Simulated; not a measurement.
C$_{8}$H$_{22}$P$_{2}$Pt (Pt(dmpe)Me2)

Input

```
crystal:
  periodic: [false, false, false]
  atoms:
    - {symbol: Pt, position_ang: [-0.870263, -0.878292, -0.012255]}
    - {symbol: P, position_ang: [1.433506, -0.790895, -0.096932]}
    - {symbol: C, position_ang: [2.326619, -1.273960, 1.445441]}
    - {symbol: C, position_ang: [2.374309, -1.693249, -1.399877]}
    - {symbol: C, position_ang: [1.951415, 0.994200, -0.354833]}
    - {symbol: C, position_ang: [0.998820, 1.938162, 0.390901]}
    - {symbol: P, position_ang: [-0.781069, 1.425045, 0.094328]}
    - {symbol: C, position_ang: [-1.236045, 2.336979, -1.445517]}
    - {symbol: C, position_ang: [-1.714421, 2.343553, 1.390600]}
    - {symbol: H, position_ang: [3.424642, -1.139193, 1.357511]}
    - {symbol: H, position_ang: [2.099081, -2.336105, 1.663698]}
    - {symbol: H, position_ang: [1.942561, -0.668443, 2.289779]}
    - {symbol: H, position_ang: [3.466030, -1.504946, -1.339839]}
    - {symbol: H, position_ang: [1.995771, -1.385580, -2.394239]}
    - {symbol: H, position_ang: [2.181271, -2.777988, -1.283171]}
    - {symbol: H, position_ang: [1.897139, 1.173991, -1.450334]}
    - {symbol: H, position_ang: [3.009185, 1.148728, -0.052235]}
    - {symbol: H, position_ang: [1.159717, 3.000151, 0.106723]}
    - {symbol: H, position_ang: [1.160669, 1.866918, 1.488267]}
    - {symbol: H, position_ang: [-1.104246, 3.433926, -1.341601]}
    - {symbol: H, position_ang: [-0.615143, 1.964061, -2.283667]}
    - {symbol: H, position_ang: [-2.293912, 2.111330, -1.685955]}
    - {symbol: H, position_ang: [-1.534701, 3.437524, 1.349080]}
    - {symbol: H, position_ang: [-2.794325, 2.140858, 1.247447]}
    - {symbol: H, position_ang: [-1.424847, 1.954427, 2.386285]}
    - {symbol: C, position_ang: [-2.974172, -0.919029, 0.127382]}
    - {symbol: H, position_ang: [-3.266637, -0.822722, 1.198177]}
    - {symbol: H, position_ang: [-3.393478, -1.875228, -0.247482]}
    - {symbol: H, position_ang: [-3.468904, -0.091301, -0.428920]}
    - {symbol: C, position_ang: [-0.954188, -2.978049, -0.150806]}
    - {symbol: H, position_ang: [-1.362922, -3.251139, -1.149458]}
    - {symbol: H, position_ang: [-1.651510, -3.383524, 0.613386]}
    - {symbol: H, position_ang: [0.020046, -3.500210, -0.031883]}
basis:
  gaussian: {orbitals: def2-TZVP, initial_orbitals: start.molden}
hamiltonian: {xc: pbe0, dispersion: d4}
scf: {omitted_lower_state_checks: [starts]}
output: {orbitals: {seedname: orbitals}}
```

Command:

```sh
dft run in.yaml --threads 6 --pin off --events-out ev --progress --plain --max-ram 7833MiB
```

Geometry: PBE-D4/def2-SVP; core potentials replace the inner electrons of Pt.

All numbers below come from RKS PBE0-D4/def2-TZVP.

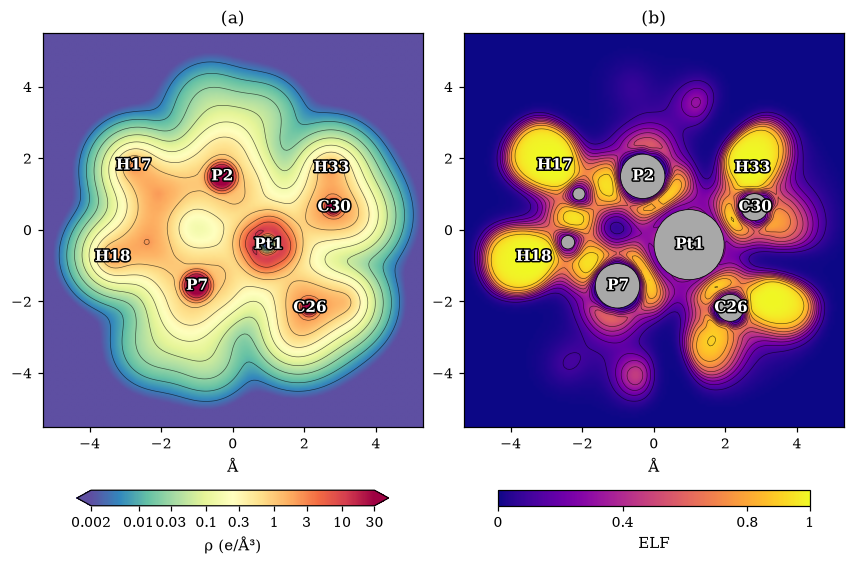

Figure 1. (a) electron density; (b) ELF on the plane of atoms P2, Pt1 and P7. Grey discs cover the atomic cores in the ELF map.

**What does the map show?**

The plane passes through Pt, P, H and C nuclei. C–Pt (2.11 Å): ρ at the midpoint is about 0.87 e/Å³; the ELF peaks at about 0.90 in the valence shell of C, 0.7 Å from its nucleus, and is about 0.40 at the midpoint. P–Pt (2.31 Å): the density is about 0.72 e/Å³ at the midpoint; the ELF peaks at about 0.80 in the valence shell of P, 0.8 Å from its nucleus, and is about 0.40 at the midpoint. C–H (1.11 Å): ρ at the midpoint is about 1.9 e/Å³; the ELF climbs to about 1 towards the hydrogen, as it does in any bond to H: a covalent bond by its length.

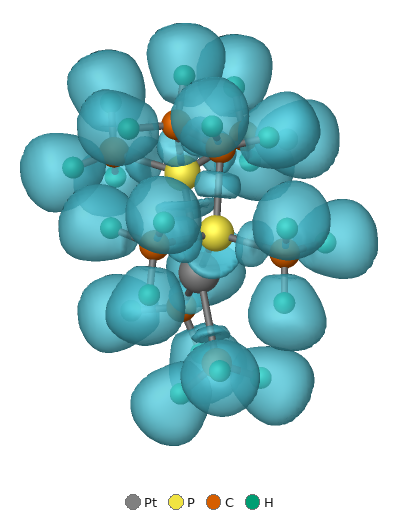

Figure 2. Isosurface of the electron localisation function at 0.8 (cyan), seen at an oblique angle. Only the valence region is drawn (cores and ρ < 0.01 e/Å³ removed).

**Where are the electrons localised?**

At this value the surface marks out one region between bonded C–C atoms (shared pairs), six regions between bonded C–P atoms (shared pairs), 22 regions around hydrogen nuclei, two lobes of the valence shell of C pointing towards Pt (polar bonds) and two lobes of the valence shell of P pointing towards Pt (polar bonds). Along the contacts the grid gives the following. C–C (1.53 Å): the ELF peaks at about 0.95 between the atoms (a shared electron pair). C–P (1.84 Å): the ELF peaks at about 0.95 between the atoms, as expected for localised, covalent bonding.

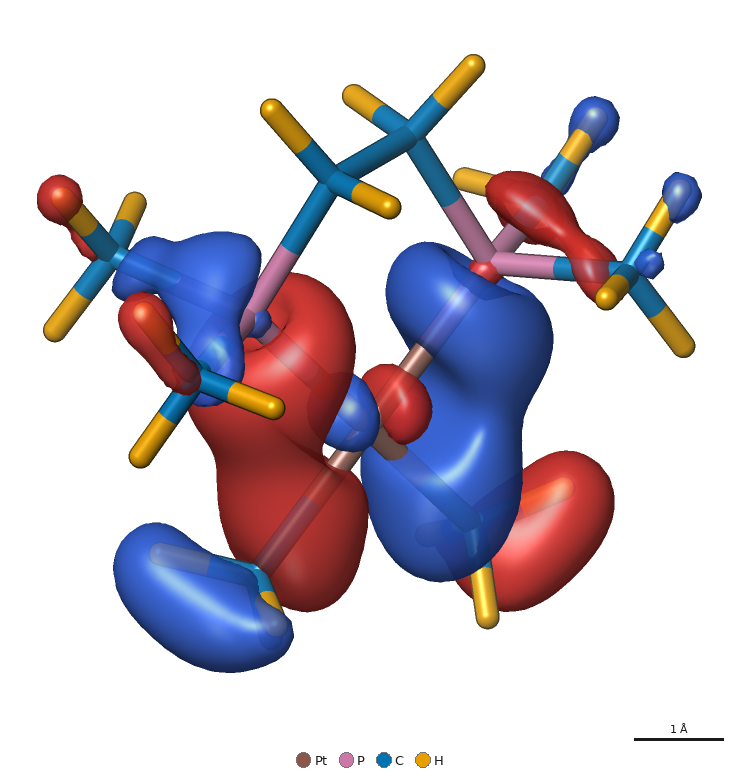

Figure 3. The HOMO−1 at ±0.1 Å⁻³ᐟ² (red and blue are the two phases), seen at a tilt.

**Describe this orbital and give its energy.**

It lies mainly on Pt1 (about 20 %), C30 (about 15 %), C26 (about 15 %), P7 (about 15 %) and P2 (about 10 %). Its energy is −6.30 eV.

Run time: the PBE0-D4/def2-TZVP single point behind this (33 atoms in its input) needed 24 s on 6 threads of Intel Xeon at 2.7 GHz. The host was shared with other jobs. The program was a development build.
